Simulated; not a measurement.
# A vibronic line shape

A model of a colour centre with displaced harmonic modes; the modes are chosen for illustration and stand for no material. The left panel shows one vibration and how strongly an electronic transition excites it, the right one the spectrum that follows at 150 K. The transition without any vibration lies at 4.255 eV (dashed).

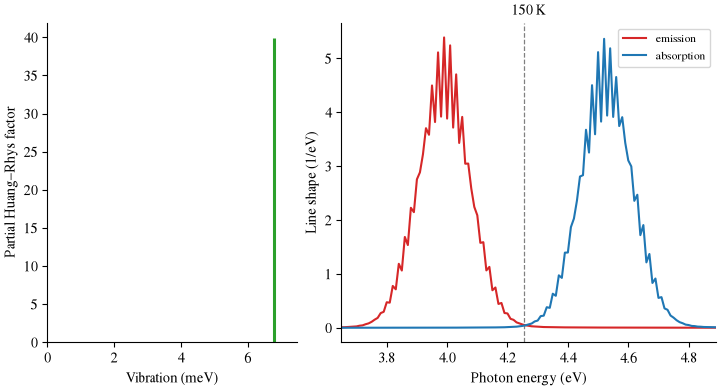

The Huang–Rhys factor is 39.90, the mean number of quanta that the transition leaves behind at low temperature, and the relaxation energy 0.27 eV. At absolute zero the zero-phonon line has a share exp(−39.90) = 4.7 × 10⁻¹⁸ of the line shape, before the factor of the photon energy that emission and absorption add, so the spectrum is all sideband. Emission peaks at 3.990 eV and absorption at 4.520 eV, on either side of the zero-phonon line.

Values given without a source come from calculations.

Measured cost: 0.57 s on 1 thread of Arm Neoverse N1, shared host (sum-sidebands (post-processing)).
